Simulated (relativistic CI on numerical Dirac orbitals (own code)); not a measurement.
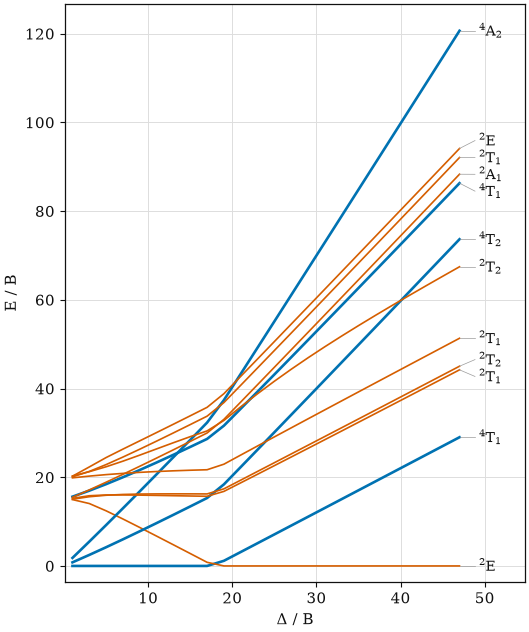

Energies of the terms of d⁷ in an octahedral field as Δ is swept, with B = 380 cm⁻¹, C = 1,350 cm⁻¹. Parametric ligand-field model of a d shell (Racah B and C, crystal field, no spin-orbit coupling), computed by exact diagonalisation. Parity subscripts are left off.

> What does the diagram show?

The ground state changes: ⁴T₁ from Δ/B = 1.00, then ²E from Δ/B = 19.0. This is a change of spin, from S = 1.5 to S = 0.5, between Δ/B = 17.0 and Δ/B = 19.0. At Δ/B = 47.0 the lowest spin-allowed transitions from ²E go to ²T₁ at 16,800 cm⁻¹ (595 nm), ²T₂ at 17,100 cm⁻¹ (584 nm) and ²T₁ at 19,500 cm⁻¹ (513 nm).
